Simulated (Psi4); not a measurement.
Single-point calculation, with input and output: SiNH$_{4}$F

The run: single-point calculation of SiNH$_{4}$F. Method and program: r2SCAN/6-31G*, RKS (Psi4 1.11).

The geometry comes from this level: PBE0-D4/def2-TZVP.

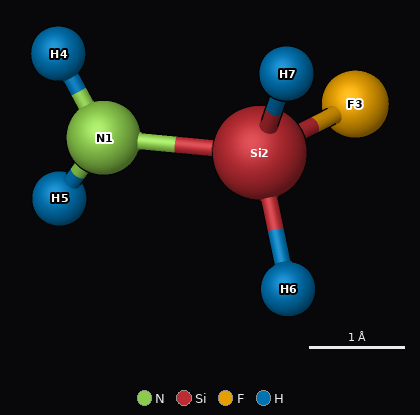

The structure as given in the input (ball-and-stick view, seen at a tilt; atoms are numbered from 1 in the order of the input). Bond lengths as drawn: F–Si 1.60 Å, H–N 1.01 Å, H–Si 1.48 Å and N–Si 1.70 Å.

The input (fh4nsi.inp)
```
memory 1600 mb

molecule m {
  0 1
  N     -0.761500     0.339000    -0.625200
  Si     0.531100    -0.115700     0.373400
  F      0.515100    -1.653900     0.829800
  H     -0.786600     0.105100    -1.603600
  H     -1.682200     0.513500    -0.258400
  H      0.455900     0.676200     1.620700
  H      1.789400     0.068000    -0.382300
  symmetry c1
}

set globals {
  basis 6-31G*
  reference rks
  scf_type df
}

E, wfn = energy('r2scan', return_wfn=True)
```

Hardware: 1 thread of Intel Xeon @ 2.50GHz (Skylake/Cascade Lake), 64 GiB of memory available, shared host.

Run as:
```bash
psi4 fh4nsi.inp fh4nsi.out -n 1
```

What the program printed
```
Psi4 1.11 release

   => Loading Basis Set <=

    Name: 6-31G*
    Role: ORBITAL
    Keyword: BASIS

         ---------------------------------------------------------
                                   SCF
                              RKS Reference
                        1 Threads,   1525 MiB Core
         ---------------------------------------------------------

  ==> Geometry <==

    Molecular point group: c1
    Full point group: C1

    Geometry (in Angstrom), charge = 0, multiplicity = 1:

       Center              X                  Y                   Z               Mass
    ------------   -----------------  -----------------  -----------------  -----------------
         N           -0.973099693461     0.777978824204    -0.884057628372    14.003074004430
         SI           0.319500306539     0.323278824204     0.114542371628    27.976926534650
         F            0.303500306539    -1.214921175796     0.570942371628    18.998403162730
         H           -0.998199693461     0.544078824204    -1.862457628372     1.007825032230
         H           -1.893799693461     0.952478824204    -0.517257628372     1.007825032230
         H            0.244300306539     1.115178824204     1.361842371628     1.007825032230
         H            1.577800306539     0.506978824204    -0.641157628372     1.007825032230

  Running in c1 symmetry.

  Rotational constants: A =      0.79383  B =      0.22768  C =      0.19541 [cm^-1]
  Rotational constants: A =  23798.33053  B =   6825.59954  C =   5858.17167 [MHz]
  Nuclear repulsion =  118.587946664010346

  Charge       = 0
  Multiplicity = 1
  Electrons    = 34
  Nalpha       = 17
  Nbeta        = 17

  ==> Algorithm <==

  SCF Algorithm Type is DF.
  DIIS enabled.
  MOM disabled.
  Fractional occupation disabled.
  Guess Type is SAD.
  Energy threshold   = 1.00e-06
  Density threshold  = 1.00e-06
  Integral threshold = 1.00e-12

  ==> Primary Basis <==

  Basis Set: 6-31G*
    Blend: 6-31G*
    Number of shells: 28
    Number of basis functions: 57
    Number of Cartesian functions: 57
    Spherical Harmonics?: false
    Max angular momentum: 2

  ==> DFT Potential <==

   => LibXC <=

    Version 7.1.2

   => Composite Functional: R2SCAN <=

    r2SCAN Meta-GGA XC Functional  (0.1021/acs.jpclett.0c02405)

    Deriv               =              1
    GGA                 =           TRUE
    Meta                =           TRUE

    Exchange Hybrid     =          FALSE
    MP2 Hybrid          =          FALSE

   => Exchange Functionals <=

    1.0000   XC_MGGA_X_R2SCAN

   => Correlation Functionals <=

    1.0000   XC_MGGA_C_R2SCAN

   => LibXC Density Thresholds  <==

    XC_MGGA_C_R2SCAN:  1.00E-15
    XC_MGGA_X_R2SCAN:  1.00E-11

   => Molecular Quadrature <=

    Radial Scheme          =       TREUTLER
    Pruning Scheme         =           NONE
    Nuclear Scheme         =       TREUTLER

    Blocking Scheme        =         OCTREE
    BS radius alpha        =              1
    Pruning alpha          =              1
    Radial Points          =             75
    Spherical Points       =            302
    Total Points           =         152292
    Total Blocks           =           1201
    Max Points             =            256
    Max Functions          =             57
    Weights Tolerance      =       1.00E-15

   => Loading Basis Set <=

    Name: (6-31G* AUX)
    Role: JKFIT
    Keyword: DF_BASIS_SCF

  ==> Integral Setup <==

  DFHelper Memory: AOs need 0.011 GiB; user supplied 0.565 GiB.
  SCF_SUBTYPE=INCORE selected. In-core MEM_DF algorithm will be used.
  Using in-core AOs.

  ==> MemDFJK: Density-Fitted J/K Matrices <==

    J tasked:                   Yes
    K tasked:                    No
    wK tasked:                   No
    Memory [MiB]:               578
    Algorithm:                 Core
    Schwarz Cutoff:           1E-12
    Mask sparsity (%):       0.2462
    Fitting Condition:        1E-10

   => Auxiliary Basis Set <=

  Basis Set: (6-31G* AUX)
    Blend: CC-PVDZ-JKFIT
    Number of shells: 120
    Number of basis functions: 392
    Number of Cartesian functions: 392
    Spherical Harmonics?: false
    Max angular momentum: 3

  Cached 100.0% of DFT collocation blocks in 0.553 [GiB].

  Minimum eigenvalue in the overlap matrix is 6.9376380320E-03.
  Reciprocal condition number of the overlap matrix is 1.1662348978E-03.
    Using symmetric orthogonalization.

  ==> Pre-Iterations <==

  SCF Guess: Superposition of Atomic Densities via on-the-fly atomic UHF (no occupation information).

   -------------------------
    Irrep   Nso     Nmo
   -------------------------
     A         57      57
   -------------------------
    Total      57      57
   -------------------------

  ==> Iterations <==

                           Total Energy        Delta E     RMS |[F,P]|

   @DF-RKS iter SAD:  -445.98174444561351   -4.45982e+02   0.00000e+00
   @DF-RKS iter   1:  -446.18191839713177   -2.00174e-01   1.41549e-02 ADIIS/DIIS
   @DF-RKS iter   2:  -445.71754772225785    4.64371e-01   2.13169e-02 ADIIS/DIIS
   @DF-RKS iter   3:  -446.44243726491123   -7.24890e-01   1.84186e-03 ADIIS/DIIS
   @DF-RKS iter   4:  -446.44712767259324   -4.69041e-03   1.17745e-03 ADIIS/DIIS
   @DF-RKS iter   5:  -446.44851092612902   -1.38325e-03   3.68029e-04 ADIIS/DIIS
   @DF-RKS iter   6:  -446.44867743449981   -1.66508e-04   5.27866e-05 DIIS
   @DF-RKS iter   7:  -446.44868211826628   -4.68377e-06   6.85543e-06 DIIS
   @DF-RKS iter   8:  -446.44868221713682   -9.88705e-08   9.36296e-07 DIIS
  Energy and wave function converged.

  ==> Post-Iterations <==

   Electrons on quadrature grid:
      Ntotal   =   34.0000151870 ; deviation = 1.519e-05

    Orbital Energies [Eh]
    ---------------------

    Doubly Occupied:

       1A    -65.867546     2A    -24.473870     3A    -14.168563
       4A     -5.232764     5A     -3.576106     6A     -3.574208
       7A     -3.573297     8A     -1.118719     9A     -0.824938
      10A     -0.510712    11A     -0.472909    12A     -0.415480
      13A     -0.386671    14A     -0.379476    15A     -0.332543
      16A     -0.296112    17A     -0.244228

    Virtual:

      18A      0.043983    19A      0.055511    20A      0.112782
      21A      0.118534    22A      0.147145    23A      0.160997
      24A      0.219031    25A      0.257727    26A      0.322496
      27A      0.359765    28A      0.536229    29A      0.586663
      30A      0.665914    31A      0.685100    32A      0.758860
      33A      0.804199    34A      0.914121    35A      0.924544
      36A      0.966223    37A      1.037704    38A      1.100538
      39A      1.124179    40A      1.140211    41A      1.289760
      42A      1.320846    43A      1.331864    44A      1.633509
      45A      1.682076    46A      1.780136    47A      1.856900
      48A      1.865590    49A      2.020614    50A      2.092120
      51A      2.184870    52A      2.385063    53A      2.414585
      54A      2.877775    55A      2.998494    56A      3.769786
      57A      4.202638

    Final Occupation by Irrep:
              A
    DOCC [    17 ]
    NA   [    17 ]
    NB   [    17 ]

  @DF-RKS Final Energy:  -446.44868221713682

   => Energetics <=

    Nuclear Repulsion Energy =            118.5879466640103459
    One-Electron Energy =                -853.6375221116846888
    Two-Electron Energy =                 328.3912521427091633
    DFT Exchange-Correlation Energy =     -39.7903589121716550
    Empirical Dispersion Energy =           0.0000000000000000
    VV10 Nonlocal Energy =                  0.0000000000000000
    Total Energy =                       -446.4486822171368203

Computation Completed

Properties will be evaluated at   0.000000,   0.000000,   0.000000 [a0]

Properties computed using the SCF density matrix

 Multipole Moments:

 ------------------------------------------------------------------------------------
     Multipole            Electronic (a.u.)      Nuclear  (a.u.)        Total (a.u.)
 ------------------------------------------------------------------------------------

 L = 1.  Multiply by 2.5417464519 to convert [e a0] to [Debye]
 Dipole X            :          0.7368229           -1.2795139           -0.5426909
 Dipole Y            :         -3.7067833            4.0745897            0.3678064
 Dipole Z            :          1.6157270           -2.0888265           -0.4730995
 Magnitude           :                                                    0.8084665

 ------------------------------------------------------------------------------------

	total time  =          9 seconds =       0.15 minutes

    Psi4 run time: 0:00:08.88
```

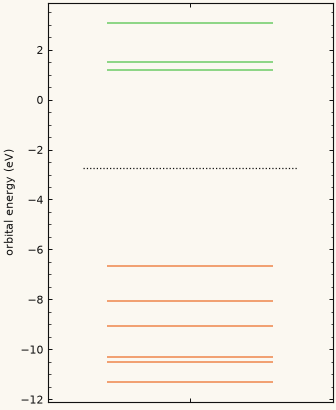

Orbital energies near the frontier; the dotted line parts filled from empty levels, and levels within 0.02 eV of each other stand side by side. Highest filled −6.65 eV, lowest empty 1.20 eV, 7.85 eV apart.

Key numbers

- outcome: converged
- total energy: −446.448682 hartree
- basis functions: 57
- HOMO: −6.65 eV
- LUMO: 1.20 eV
- dipole moment: 2.05 D
- wall time: 11 s
- peak memory: 0.78 GiB
